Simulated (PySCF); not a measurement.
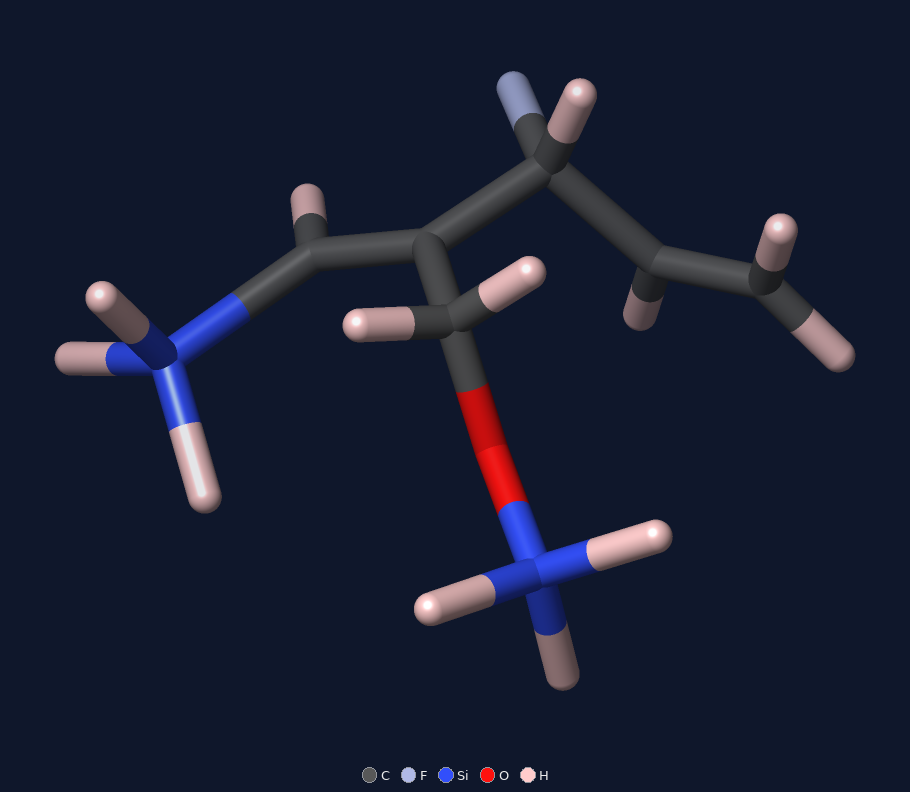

Computed geometry: GFN2-xTB optimisation. No frequency run is at hand to confirm it as a minimum. Properties computed with PBE0/pcSseg-1, gas phase (PySCF 2.14.0).

Computed properties:

The species is C6H13FOSi2 (`C=C[C@@H](F)/C(=C/[SiH3])CO[SiH3]`).
- dipole moment: 2.20 D
- HOMO energy (Kohn–Sham orbital): −7.61 eV
- LUMO energy (Kohn–Sham orbital): −0.92 eV
- HOMO–LUMO gap: 6.69 eV

The geometry is semi-empirical. Around Si such bond lengths and angles can be off by a tenth of an ångström or more and by several degrees, and values that hang on the shape move with them.

The PBE0/pcSseg-1 NMR shielding run behind this (23 atoms in its input) took 2.1 min of wall time on one thread of Arm Neoverse N1, with a peak memory of 1.2 GiB. The host was shared, so the time is rough.
